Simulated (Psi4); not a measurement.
# B2PLYP/def2-TZVP (density fitting, density fitting for correlation, sweep point 8) run of C4H6 (1-butyne)

What is the vertical ionisation energy of C4H6 (1-butyne) at B2PLYP/def2-TZVP (density fitting, density fitting for correlation, sweep point 8)? The job is set up through a Python script.

The calculation is run with Psi4 1.11.

4 further runs of the same task are left out: 4 set aside as unsound or not needed.

### 1 The structure to begin with

C4H6: 10 atoms, total charge 0, spin state singlet. As SMILES, `C#CCC`. Geometry: relaxed at PBE0-D4/def2-TZVP.

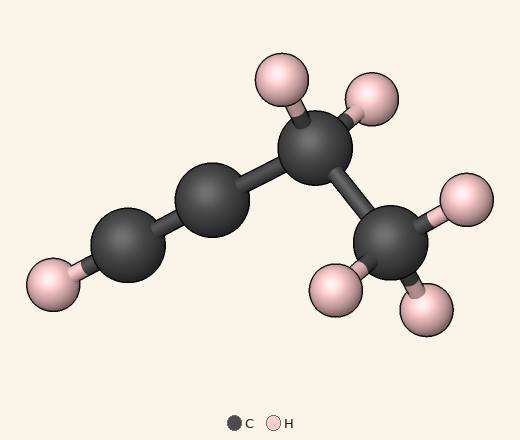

Viewed from a chosen angle; carbon dark grey, hydrogen pink.

### 2 The energy at B2PLYP/def2-TZVP (density fitting, density fitting for correlation, sweep point 8)

Contents of run.py:

```python
import psi4

psi4.set_memory(1600000000)
psi4.set_num_threads(1)
psi4.set_output_file('psi4.out', False)

m = psi4.geometry("""
C     -0.710750     1.680210    -1.381330
C     -0.058400     0.889370    -0.756470
C      0.705410    -0.079680     0.011620
C     -0.176980    -0.989860     0.861700
H     -1.283760     2.383410    -1.937480
H      1.308110    -0.680710    -0.677310
H      1.415170     0.455960     0.650710
H      0.435830    -1.700320     1.420050
H     -0.763300    -0.406590     1.573470
H     -0.871330    -1.551790     0.235040
symmetry c1
""")

psi4.set_options({
    'basis': 'def2-TZVP',
    'puream': True,
    'scf_type': 'df',
    'num_frozen_docc': 4,
    'dft_radial_points': 250,
    'dft_spherical_points': 1202,
})

e = psi4.energy('b2plyp')
print(f'b2plyp energy: {e:.10f} Eh')
```

Launch:

```
python run.py
```

psi4.out (excerpt; [...] marks lines left out):

```text
[...]
  Running in c1 symmetry.
[...]
  Nuclear repulsion =  103.209979251937085
[...]
  Multiplicity = 1
[...]
  Nalpha       = 15
  Nbeta        = 15
[...]
    Number of basis functions: 160
[...]
   @DF-RKS iter   1:  -155.40502451225436   -6.00826e-01   4.39297e-03 DIIS/ADIIS
[...]
   @DF-RKS iter   8:  -155.66322751531524   -7.73963e-08   4.00245e-07 DIIS
[...]
    Orbital Energies [Eh]
    ---------------------
    Doubly Occupied:
       1A    -10.638240     2A    -10.614894     3A    -10.611499
       4A    -10.601937     5A     -0.920999     6A     -0.839960
       7A     -0.741999     8A     -0.607368     9A     -0.545286
      10A     -0.534102    11A     -0.468746    12A     -0.439198
      13A     -0.430024    14A     -0.319920    15A     -0.318748
[...]
  @DF-RKS Final Energy:  -155.66322751531524
   => Energetics <=
    Nuclear Repulsion Energy =            103.2099792519370851
    One-Electron Energy =                -412.2429896225770563
    Two-Electron Energy =                 164.8155264711523103
    DFT Exchange-Correlation Energy =     -11.4457436158275438
    Empirical Dispersion Energy =           0.0000000000000000
    VV10 Nonlocal Energy =                  0.0000000000000000
    Total Energy =                       -155.6632275153152420
[...]
 Multipole Moments:
 ------------------------------------------------------------------------------------
     Multipole            Electronic (a.u.)      Nuclear  (a.u.)        Total (a.u.)
 ------------------------------------------------------------------------------------
 L = 1.  Multiply by 2.5417464519 to convert [e a0] to [Debye]
 Dipole X            :         -0.3658024            0.5010480            0.1352457
 Dipole Y            :          2.8985344           -3.1222669           -0.2237326
 Dipole Z            :         -2.4514600            2.6319592            0.1804993
 Magnitude           :                                                    0.3176911
[...]
```

The script printed:

```text
b2plyp energy: -155.8741049486 Eh
```

Wall time 2.4 min (1 thread of Intel Xeon at 2.70GHz, shared host); peak memory 1.6 GiB.

### 3 The doublet cation, same level

Contents of calc.py:

```python
import psi4

psi4.set_memory('1600 MB')
psi4.set_num_threads(1)
psi4.set_output_file('c4h6.out', False)

geom = psi4.geometry("""
1 2
C     -0.710750     1.680210    -1.381330
C     -0.058400     0.889370    -0.756470
C      0.705410    -0.079680     0.011620
C     -0.176980    -0.989860     0.861700
H     -1.283760     2.383410    -1.937480
H      1.308110    -0.680710    -0.677310
H      1.415170     0.455960     0.650710
H      0.435830    -1.700320     1.420050
H     -0.763300    -0.406590     1.573470
H     -0.871330    -1.551790     0.235040
symmetry c1
""")

psi4.set_options({
    'reference': 'uks',
    'puream': True,
    'scf_type': 'df',
    'num_frozen_docc': 4,
    'dft_radial_points': 250,
    'dft_spherical_points': 1202,
    'maxiter': 100,
})

E, wfn = psi4.energy("b2plyp/def2-TZVP", return_wfn=True)
print('E =', round(E, 9))
for k, v in sorted(psi4.core.scalar_variables().items()):
    print(f'{k:45s} {v:18.10f}')
```

Launch:

```
python calc.py
```

c4h6.out (excerpt; [...] marks lines left out):

```text
[...]
  Running in c1 symmetry.
[...]
  Nuclear repulsion =  103.209979251937085
[...]
  Multiplicity = 2
[...]
  Nalpha       = 15
  Nbeta        = 14
[...]
    Number of basis functions: 160
[...]
   @DF-UKS iter   1:  -155.15112624382186   -3.46927e-01   3.37859e-03 DIIS/ADIIS
[...]
   @DF-UKS iter  10:  -155.30758775690705   -1.86398e-07   9.47965e-07 DIIS
[...]
   @S^2 Observed:                7.536708892E-01
[...]
    Orbital Energies [Eh]
    ---------------------
    Alpha Occupied:
       1A    -10.957285     2A    -10.945132     3A    -10.866069
       4A    -10.791642     5A     -1.224575     6A     -1.112920
       7A     -0.955750     8A     -0.893440     9A     -0.793072
      10A     -0.765982    11A     -0.693367    12A     -0.668387
      13A     -0.627606    14A     -0.611164    15A     -0.609994
    Alpha Virtual:
      16A     -0.189347    17A     -0.166306    18A     -0.098210
      19A     -0.076241    20A     -0.037624    21A     -0.030165
      22A     -0.025538    23A      0.001300    24A      0.009100
      25A      0.028075    26A      0.059344    27A      0.059576
[...]
  @DF-UKS Final Energy:  -155.30758775690705
   => Energetics <=
    Nuclear Repulsion Energy =            103.2099792519370851
    One-Electron Energy =                -404.6757621070279924
    Two-Electron Energy =                 157.4591315419226873
    DFT Exchange-Correlation Energy =     -11.3009364437388751
    Empirical Dispersion Energy =           0.0000000000000000
    VV10 Nonlocal Energy =                  0.0000000000000000
    Total Energy =                       -155.3075877569070542
[...]
 Multipole Moments:
 ------------------------------------------------------------------------------------
     Multipole            Electronic (a.u.)      Nuclear  (a.u.)        Total (a.u.)
 ------------------------------------------------------------------------------------
 L = 1.  Multiply by 2.5417464519 to convert [e a0] to [Debye]
 Dipole X            :         -0.6641475            0.5010480           -0.1630995
 Dipole Y            :          4.0371961           -3.1222669            0.9149291
 Dipole Z            :         -3.4022978            2.6319592           -0.7703386
 Magnitude           :                                                    1.2071116
[...]
```

Standard output:

```text
E = -155.498737043
B2PLYP DOUBLE-HYBRID CORRECTION ENERGY             -0.1911492863
B2PLYP TOTAL ENERGY                              -155.4987370432
CURRENT ENERGY                                   -155.4987370432
CURRENT REFERENCE ENERGY                         -155.3075877569
DD SOLVATION ENERGY                                 0.0000000000
DFT FUNCTIONAL TOTAL ENERGY                      -155.3075877569
DFT TOTAL ENERGY                                 -155.4987370432
DFT VV10 ENERGY                                     0.0000000000
DFT XC ENERGY                                     -11.3009364437
DOUBLE-HYBRID CORRECTION ENERGY                    -0.1911492863
GRID ELECTRONS ALPHA                               14.9999999940
GRID ELECTRONS BETA                                13.9999999934
GRID ELECTRONS TOTAL                               28.9999999874
NUCLEAR REPULSION ENERGY                          103.2099792519
ONE-ELECTRON ENERGY                              -404.6757621070
PCM POLARIZATION ENERGY                             0.0000000000
PE ENERGY                                           0.0000000000
SCF ITERATION ENERGY                             -155.3075877569
SCF ITERATIONS                                     10.0000000000
SCF TOTAL ENERGY                                 -155.3075877569
TWO-ELECTRON ENERGY                               157.4591315419
XC GRID RADIAL POINTS                             250.0000000000
XC GRID SPHERICAL POINTS                         1202.0000000000
XC GRID TOTAL POINTS                          2812639.0000000000
```

It took 4.5 min on 1 thread of Intel Xeon at 2.70GHz, shared host; peak memory 1.7 GiB.

### 4 Results

Level: B2PLYP/def2-TZVP (density fitting, density fitting for correlation, sweep point 8), 4 core orbitals frozen.

| quantity | value |
| --- | --- |
| singlet C4H6: total energy | -155.87410 Eh |
| singlet C4H6: HOMO energy (SCF part's orbitals) | -8.67 eV |
| singlet C4H6: LUMO energy (SCF part's orbitals) | 1.94 eV |
| singlet C4H6: HOMO–LUMO gap (SCF part's orbitals) | 10.61 eV |
| doublet cation: total energy | -155.49874 Eh |
| doublet cation: HOMO energy (SCF part's orbitals) (highest over α and β) | -16.37 eV |
| doublet cation: LUMO energy (SCF part's orbitals) (lowest over α and β) | -10.72 eV |
| doublet cation: ⟨S²⟩ | 0.754 |
| vertical ionisation energy (to the doublet cation) | 10.214 eV |

The vertical ionisation energy comes to 10.21 eV (986 kJ/mol). −ε(HOMO) before ionisation, 8.67 eV, is 1.54 eV below this ionisation energy.
